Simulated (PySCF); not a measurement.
C₃H₅GeN, singlet, geometry in Å:

```xyz
10

C      2.3743     0.7916    -0.2431
C      1.4168     0.0727    -0.3658
Ge    -0.1670    -0.9681    -0.4729
C     -1.6233     0.0021     0.4703
N     -1.5763     1.1234     1.0234
H      3.2293     1.4002    -0.1529
H     -0.4924    -1.1944    -1.9237
H      0.1028    -2.3098     0.1499
H     -2.5867    -0.5044     0.5147
H     -0.6686     1.5913     0.9776
```

Vertical TDDFT excitations, ωB97X-D/def2-SVPD in PySCF 2.14.0, at a GFN2-xTB geometry (no frequency check), gas phase.

Q: Where does it absorb, and how strongly?

A: The lowest singlet lies at 4.44 eV (279 nm, f = 0.000); the brightest of the first 8 is S6 at 7.17 eV (173 nm), f = 0.079, mixed, the largest part being HOMO → LUMO+4 (40 %) (S7 lies within 0.06 eV, too close to order). No singlet lies below 3.1 eV (beyond 400 nm), so at this level no vertical transition falls in the visible.


| state | E (eV) | λ (nm) | f | main character |
| --- | --- | --- | --- | --- |
| S1 | 4.44 | 279 | 0.000 | HOMO → LUMO (94 %) |
| S2 | 6.28 | 197 | 0.000 | HOMO−1 → LUMO+1 (61 %) |
| S3 | 6.48 | 191 | 0.024 | HOMO → LUMO+1 (44 %) |
| S4 | 6.55 | 189 | 0.002 | HOMO−2 → LUMO+3 (46 %) |
| S5 | 6.75 | 184 | 0.027 | HOMO → LUMO+1 (44 %) |
| S6 | 7.17 | 173 | 0.079 | HOMO → LUMO+4 (40 %) |
| S7 | 7.21 | 172 | 0.002 | HOMO → LUMO+3 (70 %) |
| S8 | 7.51 | 165 | 0.014 | HOMO → LUMO+4 (46 %) |

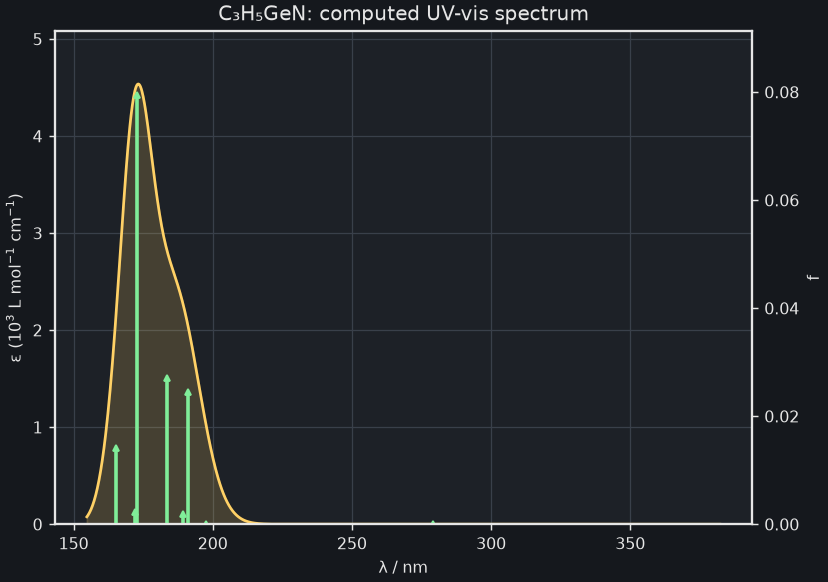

The lowest 8 singlet states are shown; each is broadened by a Gaussian of 1/e half-width 0.33 eV. Sticks give oscillator strengths (right axis).

Note: the tight-binding geometry is rougher than a DFT one and adds to the error; one conformer of a flexible molecule; core orbitals are frozen in the response.

Time and hardware: the TDDFT wB97X-D/def2-SVPD run behind this (10 atoms in its input) took 25 s of wall time on one thread of Intel Xeon Platinum 8375C, with a peak memory of 0.67 GiB. The host was shared with other jobs.
